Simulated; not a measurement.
# Cl on Pt(111): change of the work function

Aim: the work function of Pt(111) at several coverages of Cl (top site), and the dipole that each adsorbate carries.

Method: plane-wave DFT, PBEsol, built-in PAW, in the first sound run; inputs show where later runs differ.

## Step 1: The starting structure

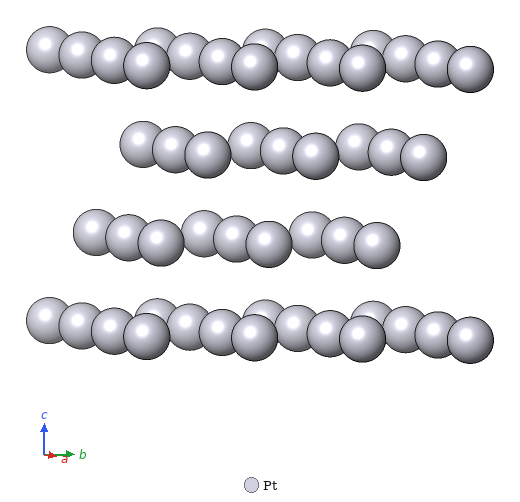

Start, viewed from the side, with the c axis up; platinum light grey. 3×3×1 cells are drawn. Some periodic images of atoms are drawn too.

The cell holds 4 atoms: 4 Pt. Its edges and angles: a = 2.772 Å, b = 2.772 Å, c = 24.790 Å, α = 90.0°, β = 90.0°, γ = 60.0°. Vacuum lies along c.

## Step 2: The clean slab

The bare slab comes first, as the zero from which every change is counted. The two lowest layers are held at bulk places and the upper ones relax. The dipole correction removes the false field that a one-sided slab makes across the periodic vacuum, so each face gets a flat vacuum level of its own.

File input.yaml:

```yaml
crystal:
  lattice:
    - [2.7718585823, 0.0, 0.0]
    - [1.3859292911, 2.4004999479, 0.0]
    - [0.0, 0.0, 24.7896391657]
  atoms:
    - { symbol: Pt, position: [0.0, 0.0, 0.3630549013] }
    - { symbol: Pt, position: [0.3333333333, 0.3333333333, 0.4543516338] }
    - { symbol: Pt, position: [0.6666666667, 0.6666666667, 0.5456483662] }
    - { symbol: Pt, position: [0.0, 0.0, 0.6369450987] }
kpoints:
  mp_grid: { grid: [12, 12, 1] }
hamiltonian:
  xc: pbesol
scf:
  occupations: { method: fermi_dirac, width: 0.1 }
  convergence: { dr2_threshold: 1.0e-08 }
efield:
  axis: 3
  dipole_correction: true
  ramp_position: 0.97
  ramp_width: 0.06
relax:
  f_tol: 0.02
  max_steps: 60
  constraints: [{ sites: [0, 1] }]
output:
  write_potential: true
  write_density: true
  volumetric_format: npy
```

Run with:

```sh
> dft run input.yaml --threads 4 --pin off --max-ram 12288MiB --backend cpu --events-out ev --progress --plain --runs-dir out
```

Numbers of over 12 decimals in the logs are rounded to 6 here.

Log:

```text
Engine: dft, x86_64-unknown-linux-gnu
Pseudopotentials: kind: paw
Pseudopotential: Pt, paw, valence charge 18, recommended cutoff 420 eV (normal), Pt.paw
Functional definition: PBEsol
  exchange = pbesol_x
  correlation = pbesol_c
Crystal: 4 atoms, lattice volume = 164.946 Å³
Basis set: ecut = 420 eV, 3263 PW (Γ), exchange–correlation on 40×40×360 points (8 copies of the dense FFT grid, shifted against one another)
Bands: 44, of which v1, the nominal top of the filled ones, is band 36 counted from 1 (35 counted from 0)
Symmetry: 6 space group operations
k-points: 19 of 144 (time reversal used)
Non-local potential: Pt, projectors of the file, l = 0: 3, l = 1: 2, l = 2: 2, l = 3: 1
PAW form: soft (Blöchl's): semilocal exchange-correlation on the pseudo side does not see the compensation charge
PAW frozen core: Pt, regenerated for the run's functional, and the local potential with it (the file was generated under x = pbe(κ = 0.804, μ = 0.219515), c = pbe(β = 0.066725))
PAW one-centre angular grid: Pt, 590 points (default); XC on 64 Gauss nodes
Initial density: superposition of atomic densities (neutral atoms: chi_scale 0, normalization atom), corrected by the library's trained network
Initial wavefunctions: pseudopotential atomic-orbital guess
Functional: x = pbesol(κ = 0.804, μ = 0.123457), c = pbesol(β = 0.046)
SCF iter   1: F=—  HF=-49533.913841 eV  |F-HF|=—  |Δ(HF+E_count)|=         —  Δρ=6.68e-3  dr2=3.03e-1  ethr=1.77e-3  p=0.000 e·Å  D=2.45e-13 V/Å  ΔV_dip=-0.00 eV  dr2_dipole=4.86e-7  V_vac-E_F(+/−)=5.33/5.33 eV  ⟨swp⟩=8.9  Hψ=3898  notcnv=0  defer=3
efield: sawtooth ramp at fractional position 0.9700 (set: `efield.ramp_position`, or a place that a band, a saddle search or an elastic batch's reference lends), width 0.0600; the density the first Hamiltonian is built on has a dipole p = 0.000 e·Å; the dipole correction subtracts the counter field D = 2.45e-13 V/Å, which shifts the + side's vacuum level by -0.00 eV against the − side's; the planar-averaged density in the ramp window peaks in size at 7.4e-6 e/Å³
preconditioner: auto → LDOS  [metal: Δε(μ)=0.015 eV  Ē_g=7.789 eV  σ=0.100 eV  W_gap=0.04  n_scr=18 (ndim 8)  ℏωp=18.3 eV  f_vac=0.582  D(μ)=6.46/eV (n_scr^D=38)  β→1.0]
SCF iter   2: F=—  HF=-49533.906558 eV  |F-HF|=—  |Δ(HF+E_count)|=   7.28e-3  Δρ=4.19e-3  dr2=4.10e-2  ethr=4.21e-4  p=-0.000 e·Å  D=-4.42e-6 V/Å  ΔV_dip=0.00 eV  dr2_dipole=2.05e-7  V_vac-E_F(+/−)=5.86/5.86 eV  ⟨swp⟩=3.5  Hψ=1489  notcnv=0  defer=17
SCF iter   3: F=—  HF=-49533.902759 eV  |F-HF|=—  |Δ(HF+E_count)|=   3.80e-3  Δρ=2.01e-3  dr2=2.64e-2  ethr=5.70e-5  p=0.000 e·Å  D=6.91e-6 V/Å  ΔV_dip=-0.00 eV  dr2_dipole=2.16e-8  V_vac-E_F(+/−)=5.72/5.72 eV  ⟨swp⟩=2.4  Hψ=1492  notcnv=0  defer=17
SCF iter   4: F=—  HF=-49533.900430 eV  |F-HF|=—  |Δ(HF+E_count)|=   2.33e-3  Δρ=5.55e-4  dr2=7.73e-4  ethr=3.66e-5  p=-0.000 e·Å  D=-5.14e-6 V/Å  ΔV_dip=0.00 eV  dr2_dipole=1.46e-9  V_vac-E_F(+/−)=5.82/5.82 eV  ⟨swp⟩=2.1  Hψ=1120  notcnv=0  defer=17
SCF iter   5: F=—  HF=-49533.900394 eV  |F-HF|=—  |Δ(HF+E_count)|=   3.59e-5  Δρ=2.32e-4  dr2=2.15e-4  ethr=1.07e-6  p=-0.000 e·Å  D=-6.38e-8 V/Å  ΔV_dip=0.00 eV  dr2_dipole=6.58e-11  V_vac-E_F(+/−)=5.80/5.80 eV  ⟨swp⟩=2.8  Hψ=1494  notcnv=0  defer=17
SCF iter   6: F=—  HF=-49533.900391 eV  |F-HF|=—  |Δ(HF+E_count)|=   3.44e-6  Δρ=4.16e-5  dr2=4.58e-6  ethr=2.99e-7  p=-0.000 e·Å  D=-1.01e-6 V/Å  ΔV_dip=0.00 eV  dr2_dipole=3.28e-10  V_vac-E_F(+/−)=5.79/5.79 eV  ⟨swp⟩=2.0  Hψ=1186  notcnv=0  defer=17
SCF iter   7: F=—  HF=-49533.900397 eV  |F-HF|=—  |Δ(HF+E_count)|=   6.36e-6  Δρ=1.90e-5  dr2=3.80e-7  ethr=6.37e-9  p=-0.000 e·Å  D=-6.79e-7 V/Å  ΔV_dip=0.00 eV  dr2_dipole=1.44e-10  V_vac-E_F(+/−)=5.79/5.79 eV  ⟨swp⟩=3.3  Hψ=1624  notcnv=0  defer=15
SCF iter   8: F=—  HF=-49533.900398 eV  |F-HF|=—  |Δ(HF+E_count)|=   8.65e-7  Δρ=6.16e-6  dr2=2.58e-8  ethr=5.27e-10  p=-0.000 e·Å  D=-2.39e-7 V/Å  ΔV_dip=0.00 eV  dr2_dipole=2.40e-11  V_vac-E_F(+/−)=5.79/5.79 eV  ⟨swp⟩=2.2  Hψ=1277  notcnv=0  defer=13
SCF iter   9: F=-49533.900398 eV  HF=-49533.900398 eV  |F-HF|=2.40e-8  |Δ(HF+E_count)|=   2.33e-7  Δρ=1.22e-6  dr2=1.20e-9  ethr=1.39e-11  p=-0.000 e·Å  D=-1.48e-7 V/Å  ΔV_dip=0.00 eV  dr2_dipole=1.50e-12  V_vac-E_F(+/−)=5.79/5.79 eV  ⟨swp⟩=10.6  Hψ=6029  notcnv=0
SCF 1 converged in 9 iterations: F = -49533.900398 eV  dr2 = 1.20e-9
  greatest PAW one-centre occupation: 1.000 electrons in one spin orbital (limit 2), on the Pt atom at site 2 (counted from 0), in its partial waves of l = 0
relax step   1: F+E_penalty+E_count = -49533.90039805 eV  Δ(F+E_penalty+E_count) = +0.000e0 eV  max|allowed force component| = 2.115e-1 eV/Å  Δτ_max = 0.0000 Å  (9 SCF iters, accepted)
Initial density: handed on by an earlier stage of this run
Initial wavefunctions: those handed on with the density
iter 1 solved again at ethr=1.84e-5 eV; its pass at ethr=3.10e-3 eV (dr2=1.33e-2 eV) is discarded
SCF iter   1: F=—  HF=-49533.902801 eV  |F-HF|=—  |Δ(HF+E_count)|=         —  Δρ=3.89e-3  dr2=1.25e-2  ethr=1.84e-5  p=-0.000 e·Å  D=-2.14e-7 V/Å  ΔV_dip=0.00 eV  dr2_dipole=5.78e-5  V_vac-E_F(+/−)=5.77/5.77 eV  ⟨swp⟩=2.1  Hψ=3089  notcnv=0  defer=18
efield: sawtooth ramp at fractional position 0.9700 (set: `efield.ramp_position`, or a place that a band, a saddle search or an elastic batch's reference lends), width 0.0600; the density the first Hamiltonian is built on has a dipole p = -0.000 e·Å; the dipole correction subtracts the counter field D = -2.14e-7 V/Å, which shifts the + side's vacuum level by +0.00 eV against the − side's; the planar-averaged density in the ramp window peaks in size at 4.1e-7 e/Å³
preconditioner: auto → LDOS  [metal: Δε(μ)=0.013 eV  Ē_g=7.893 eV  σ=0.100 eV  W_gap=0.03  n_scr=18 (ndim 8)  ℏωp=18.3 eV  f_vac=0.584  D(μ)=6.54/eV (n_scr^D=50)  β→1.0]
SCF iter   2: F=—  HF=-49533.901963 eV  |F-HF|=—  |Δ(HF+E_count)|=   8.38e-4  Δρ=1.73e-3  dr2=1.09e-2  ethr=1.74e-5  p=-0.003 e·Å  D=-2.92e-3 V/Å  ΔV_dip=0.07 eV  dr2_dipole=2.32e-3  V_vac-E_F(+/−)=5.84/5.77 eV  ⟨swp⟩=2.0  Hψ=1409  notcnv=0  defer=18
SCF iter   3: F=—  HF=-49533.899699 eV  |F-HF|=—  |Δ(HF+E_count)|=   2.26e-3  Δρ=3.83e-4  dr2=6.29e-4  ethr=1.51e-5  p=0.000 e·Å  D=1.93e-4 V/Å  ΔV_dip=-0.00 eV  dr2_dipole=2.98e-7  V_vac-E_F(+/−)=5.77/5.77 eV  ⟨swp⟩=2.0  Hψ=1301  notcnv=0  defer=18
SCF iter   4: F=—  HF=-49533.899636 eV  |F-HF|=—  |Δ(HF+E_count)|=   6.30e-5  Δρ=1.35e-4  dr2=4.14e-5  ethr=8.74e-7  p=-0.000 e·Å  D=-2.18e-4 V/Å  ΔV_dip=0.01 eV  dr2_dipole=1.59e-7  V_vac-E_F(+/−)=5.78/5.78 eV  ⟨swp⟩=2.6  Hψ=1510  notcnv=0  defer=18
SCF iter   5: F=—  HF=-49533.899627 eV  |F-HF|=—  |Δ(HF+E_count)|=   8.89e-6  Δρ=4.56e-5  dr2=2.21e-5  ethr=5.75e-8  p=-0.000 e·Å  D=-1.73e-4 V/Å  ΔV_dip=0.00 eV  dr2_dipole=1.73e-8  V_vac-E_F(+/−)=5.78/5.77 eV  ⟨swp⟩=2.3  Hψ=1308  notcnv=0  defer=18
SCF iter   6: F=—  HF=-49533.899628 eV  |F-HF|=—  |Δ(HF+E_count)|=   4.62e-7  Δρ=2.60e-5  dr2=1.05e-5  ethr=3.06e-8  p=-0.000 e·Å  D=-1.79e-4 V/Å  ΔV_dip=0.00 eV  dr2_dipole=1.02e-7  V_vac-E_F(+/−)=5.78/5.77 eV  ⟨swp⟩=1.3  Hψ=887  notcnv=0  defer=18
SCF iter   7: F=—  HF=-49533.899639 eV  |F-HF|=—  |Δ(HF+E_count)|=   1.08e-5  Δρ=1.20e-5  dr2=1.54e-6  ethr=1.46e-8  p=-0.000 e·Å  D=-1.83e-4 V/Å  ΔV_dip=0.00 eV  dr2_dipole=9.94e-8  V_vac-E_F(+/−)=5.78/5.78 eV  ⟨swp⟩=1.6  Hψ=897  notcnv=0  defer=18
SCF iter   8: F=—  HF=-49533.899633 eV  |F-HF|=—  |Δ(HF+E_count)|=   5.71e-6  Δρ=3.93e-6  dr2=1.04e-7  ethr=2.15e-9  p=-0.000 e·Å  D=-2.06e-4 V/Å  ΔV_dip=0.01 eV  dr2_dipole=1.94e-9  V_vac-E_F(+/−)=5.78/5.77 eV  ⟨swp⟩=1.7  Hψ=1027  notcnv=0  defer=18
SCF iter   9: F=-49533.899633 eV  HF=-49533.899633 eV  |F-HF|=9.45e-9  |Δ(HF+E_count)|=   1.95e-8  Δρ=1.51e-6  dr2=4.01e-9  ethr=1.39e-11  p=-0.000 e·Å  D=-2.06e-4 V/Å  ΔV_dip=0.01 eV  dr2_dipole=8.04e-10  V_vac-E_F(+/−)=5.78/5.77 eV  ⟨swp⟩=8.8  Hψ=6477  notcnv=0
SCF 2 converged in 9 iterations: F = -49533.899633 eV  dr2 = 4.01e-9
  greatest PAW one-centre occupation: 1.000 electrons in one spin orbital (limit 2), on the Pt atom at site 1 (counted from 0), in its partial waves of l = 0
relax step   2: F+E_penalty+E_count = -49533.89963300 eV  Δ(F+E_penalty+E_count) = +7.650e-4 eV  max|allowed force component| = 2.685e-1 eV/Å  Δτ_max = 0.0538 Å  (9 SCF iters, rejected (line search))
SCF iter   1: F=—  HF=-49533.903561 eV  |F-HF|=—  |Δ(HF+E_count)|=         —  Δρ=1.96e-3  dr2=3.03e-3  ethr=4.42e-5  p=-0.000 e·Å  D=-2.06e-4 V/Å  ΔV_dip=0.01 eV  dr2_dipole=9.89e-5  V_vac-E_F(+/−)=5.79/5.78 eV  ⟨swp⟩=3.3  Hψ=1943  notcnv=0  defer=18
efield: sawtooth ramp at fractional position 0.9700 (set: `efield.ramp_position`, or a place that a band, a saddle search or an elastic batch's reference lends), width 0.0600; the density the first Hamiltonian is built on has a dipole p = -0.000 e·Å; the dipole correction subtracts the counter field D = -2.06e-4 V/Å, which shifts the + side's vacuum level by +0.01 eV against the − side's; the planar-averaged density in the ramp window peaks in size at 3.1e-7 e/Å³
preconditioner: auto → LDOS  [metal: Δε(μ)=0.013 eV  Ē_g=7.879 eV  σ=0.100 eV  W_gap=0.03  n_scr=18 (ndim 8)  ℏωp=18.3 eV  f_vac=0.584  D(μ)=6.58/eV (n_scr^D=50)  β→1.0]
SCF iter   2: F=—  HF=-49533.903414 eV  |F-HF|=—  |Δ(HF+E_count)|=   1.47e-4  Δρ=9.07e-4  dr2=2.90e-3  ethr=4.21e-6  p=0.001 e·Å  D=1.37e-3 V/Å  ΔV_dip=-0.03 eV  dr2_dipole=6.45e-4  V_vac-E_F(+/−)=5.75/5.79 eV  ⟨swp⟩=2.6  Hψ=1758  notcnv=0  defer=18
SCF iter   3: F=—  HF=-49533.902838 eV  |F-HF|=—  |Δ(HF+E_count)|=   5.76e-4  Δρ=2.25e-4  dr2=2.53e-4  ethr=4.03e-6  p=-0.000 e·Å  D=-4.62e-4 V/Å  ΔV_dip=0.01 eV  dr2_dipole=1.42e-5  V_vac-E_F(+/−)=5.80/5.78 eV  ⟨swp⟩=2.1  Hψ=1285  notcnv=0  defer=18
SCF iter   4: F=—  HF=-49533.902808 eV  |F-HF|=—  |Δ(HF+E_count)|=   2.94e-5  Δρ=7.32e-5  dr2=1.34e-5  ethr=3.51e-7  p=-0.000 e·Å  D=-9.09e-5 V/Å  ΔV_dip=0.00 eV  dr2_dipole=3.69e-7  V_vac-E_F(+/−)=5.79/5.78 eV  ⟨swp⟩=3.2  Hψ=1455  notcnv=0  defer=18
SCF iter   5: F=—  HF=-49533.902795 eV  |F-HF|=—  |Δ(HF+E_count)|=   1.37e-5  Δρ=2.44e-5  dr2=5.37e-6  ethr=1.86e-8  p=-0.000 e·Å  D=-9.36e-5 V/Å  ΔV_dip=0.00 eV  dr2_dipole=1.95e-8  V_vac-E_F(+/−)=5.79/5.78 eV  ⟨swp⟩=2.4  Hψ=1343  notcnv=0  defer=18
SCF iter   6: F=—  HF=-49533.902792 eV  |F-HF|=—  |Δ(HF+E_count)|=   2.36e-6  Δρ=1.29e-5  dr2=2.46e-6  ethr=7.45e-9  p=-0.000 e·Å  D=-9.68e-5 V/Å  ΔV_dip=0.00 eV  dr2_dipole=1.16e-7  V_vac-E_F(+/−)=5.79/5.78 eV  ⟨swp⟩=1.9  Hψ=1042  notcnv=0  defer=18
SCF iter   7: F=—  HF=-49533.902792 eV  |F-HF|=—  |Δ(HF+E_count)|=   3.46e-9  Δρ=6.18e-6  dr2=2.94e-7  ethr=3.42e-9  p=-0.000 e·Å  D=-9.46e-5 V/Å  ΔV_dip=0.00 eV  dr2_dipole=3.93e-8  V_vac-E_F(+/−)=5.79/5.78 eV  ⟨swp⟩=1.2  Hψ=832  notcnv=0  defer=18
SCF iter   8: F=—  HF=-49533.902792 eV  |F-HF|=—  |Δ(HF+E_count)|=   7.80e-9  Δρ=2.02e-6  dr2=1.24e-8  ethr=4.08e-10  p=-0.000 e·Å  D=-8.00e-5 V/Å  ΔV_dip=0.00 eV  dr2_dipole=1.55e-11  V_vac-E_F(+/−)=5.79/5.78 eV  ⟨swp⟩=2.3  Hψ=1179  notcnv=0  defer=18
SCF iter   9: F=-49533.902792 eV  HF=-49533.902792 eV  |F-HF|=4.79e-9  |Δ(HF+E_count)|=   9.81e-9  Δρ=7.91e-7  dr2=2.97e-9  ethr=1.39e-11  p=-0.000 e·Å  D=-7.96e-5 V/Å  ΔV_dip=0.00 eV  dr2_dipole=6.84e-10  V_vac-E_F(+/−)=5.79/5.78 eV  ⟨swp⟩=9.9  Hψ=5717  notcnv=0
SCF 3 converged in 9 iterations: F = -49533.902792 eV  dr2 = 2.97e-9
relax step   3: F+E_penalty+E_count = -49533.90279218 eV  Δ(F+E_penalty+E_count) = -2.394e-3 eV  max|allowed force component| = 5.789e-3 eV/Å  Δτ_max = 0.0262 Å  (9 SCF iters, accepted)
NSCF: frozen V_eff on 19 k-points
the band table was solved once a step of the walk had ended and its energy, with any forces and stress, was formed, with the checks that follow a solve (4664 applications of the Hamiltonian). They found nothing against the state; the energy, forces and stress were not computed again (output.eigenvalues in the input reference)
WARN: The output density's exchange-correlation potential varies sharply where the density is thin. Do not read a vacuum level from v_tot or v_xc, or from such a field of the output density. On a cell that repeats whose density bears no net charge and no dipole along the vacuum's axis use v_es (v_loc + v_h of the components); under efield.dipole_correction with no amplitude use v_es + v_field, which holds any externa [...]
SCF converged after 9 iterations
Free energy (F): -49533.902792 eV
Harris-Foulkes:  -49533.902792 eV  (|F-HF|=4.79e-9)
Internal energy: -49533.688247 eV  (E = F + TS)
E sigma→0 (E₀):  -49533.795520 eV
Entropy (-TS):   -0.214545 eV (-53.636 meV/atom)
Fermi energy:    4.792241 eV
Dipole field:    D = -0.000118 V/Å  (p = -0.000108 e·Å, saw-weighted, corrected)
Work function:   Φ+ = 5.7864 eV   Φ− = 5.7835 eV
Levels:          The Fermi level and band energies are counted from a zero that moves with the ramp; work functions are not
--- Per-component energies (eV) ---
  E_band       = -1834.195154
  E_kinetic    = 2547.289881
  E_local      = -126643.172645  (includes V_loc(G=0)·N_el)
  E_nonlocal   = 812.877985
  E_hartree    = 61909.361728
  E_xc         = -1038.253698
  E_vxc        = -1205.442878  (∫ρ·V_xc dr)
  E_paw        = -37265.509040  (= ΣΔE_a)
  E_vpaw       = -1164.468523  (= ΣTr[D̂ρ^β])
  E_aug_tail   = 0.000759  (compensation charges beyond the density's cutoff)
  E_efield     = 0.000000  (sawtooth field / dipole correction)
  E_vefield    = -0.000101  (∫n·V_field dr)
  E_ewald      = 50142.568859
  E_core_change = 1.147925  (= ΣΔE_core)
  E_smearing   = -0.214545  (= −TS)
  E_closure    = 0.000000  (closes the sum)
  Σ components = -49533.902792   (vs F -49533.902792, Δ=0.00e0)
--- Forces (eV/Å), atoms counted from 1 ---
  atom   1  Pt     0.00000000    -0.00000000    -0.03210077
  atom   2  Pt     0.00000000     0.00000000     0.02868609
  atom   3  Pt    -0.00000000    -0.00000000     0.00578917
  atom   4  Pt    -0.00000000     0.00000000    -0.00236313
  max |Σ_I F_I| component: 1.14e-5 eV/Å
--- Band table (eV; the first three rows and the last of 19) ---
  k-point 0: bands = [... 32 lower, 3.1733, 3.5266, 3.5266, 4.2798, 4.2798, 4.3236, 4.7845, 4.7845, ... 4 higher]
  k-point 1: bands = [... 32 lower, 3.0485, 3.3951, 3.5560, 3.6760, 4.1155, 4.2753, 4.7977, 5.2889, ... 4 higher]
  k-point 2: bands = [... 32 lower, 2.8812, 2.9635, 3.3280, 3.5625, 4.2609, 4.4937, 4.8286, 6.2917, ... 4 higher]
  k-point 18: bands = [... 32 lower, 4.1049, 4.4914, 4.5082, 4.5090, 9.6094, 9.6838, 9.6841, 10.4675, ... 4 higher]
--- Relaxed structure (3 steps of the walk, 2 accepted, 0 SCFs on fresh bases) ---
  F+E_penalty+E_count = -49533.90279218 eV   max|allowed force component| = 5.789e-3 eV/Å
  atoms:
    - { symbol: Pt, position: [0.0, 0.0, 0.363055] }
    - { symbol: Pt, position: [0.333333, 0.333333, 0.454352] }
    - { symbol: Pt, position: [0.666667, 0.666667, 0.544591] }
    - { symbol: Pt, position: [-3.2707624313093307e-19, 1.6353812156546583e-19, 0.636089] }
```

The job ended after 17 s (4 threads of Intel Xeon Platinum 8259CL at 2.50GHz (Skylake/Cascade Lake), shared host; peak memory 0.58 GiB).

Relaxation path:

| step | energy less that of the first step (eV) | largest force component (eV/Å) |
| --- | --- | --- |
| 1 | 0.0000 | 0.2115 |
| 2 | 0.0008 | 0.2685 |
| 3 | -0.0024 | 0.0058 |

Relaxation step 2 was tried and not accepted.

Forces are held to the 6 operations that the run works with; a distortion that breaks them can't arise in this run.

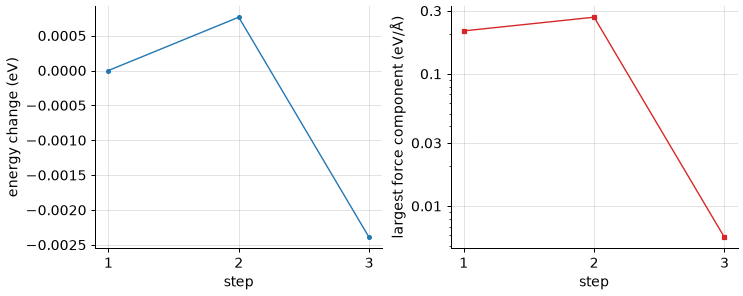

Energy and largest force along the relaxation.

The atoms that moved most (Å):

| atom | dx | dy | dz | length |
| --- | --- | --- | --- | --- |
| Pt3 | 0.000 | 0.000 | -0.026 | 0.026 |
| Pt4 | 0.000 | 0.000 | -0.021 | 0.021 |

Final coordinates:

```xyz
4
Lattice="2.7719 0.0000 0.0000 1.3859 2.4005 0.0000 0.0000 0.0000 24.7896" Properties=species:S:1:pos:R:3
Pt    0.0000    0.0000    9.0000
Pt    1.3859    0.8002   11.2632
Pt    2.7719    1.6003   13.5002
Pt    0.0000    0.0000   15.7684
```

Numbers from this step:

```yaml
energy_at_zero_smearing: -49533.7955 eV
work_function_upper_face: 5.786 eV
dipole_along_the_normal: -1.08e-4 e·Å
```

Running mean over 2.263 Å of the planar mean; the ramp of the sawtooth is left out. The electron's electrostatic potential energy less the Fermi level by z:

| z (Å) | electron's electrostatic potential energy less the Fermi level (eV) |
| --- | --- |
| 4 | 5.78 |
| 5 | 5.78 |
| 6 | 5.73 |
| 7 | 4.73 |
| 8 | -4.88 |
| 9 | -11.5 |
| 10 | -12.0 |
| 11 | -12.1 |
| 12 | -12.5 |
| 13 | -12.4 |
| 14 | -12.1 |
| 15 | -11.9 |
| 16 | -11.1 |
| 17 | -1.87 |
| 18 | 5.25 |
| 19 | 5.76 |
| 20 | 5.78 |
| 21 | 5.79 |

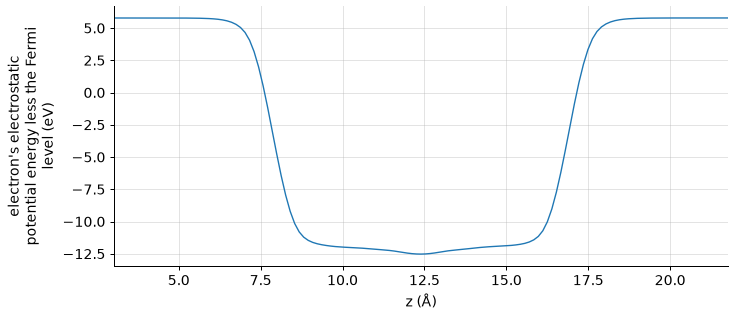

Electron's electrostatic potential energy less the Fermi level against z.

The relaxation took 3 steps and lowered the energy by 0.0024 eV; the largest force on the free atoms ends at 0.0058 eV/Å.

The work function of the upper face is 5.79 eV.

(Continued in part 2 of 5.)

[Logs are printed without paths, hosts, clocks, repeated set-up lines and the standing remarks that a program may print on its own settings, such as how far it seeks lower states.]

[Hosts, paths, dates, database ids (printed as entryN), source tags and the programs' standing remarks are cut or masked in the printed files.]

[Maps of the electrostatic potential energy from the program leave out the sawtooth potential of an applied field or a dipole correction, so their vacuum need not be flat; planar profiles and work functions include it.]
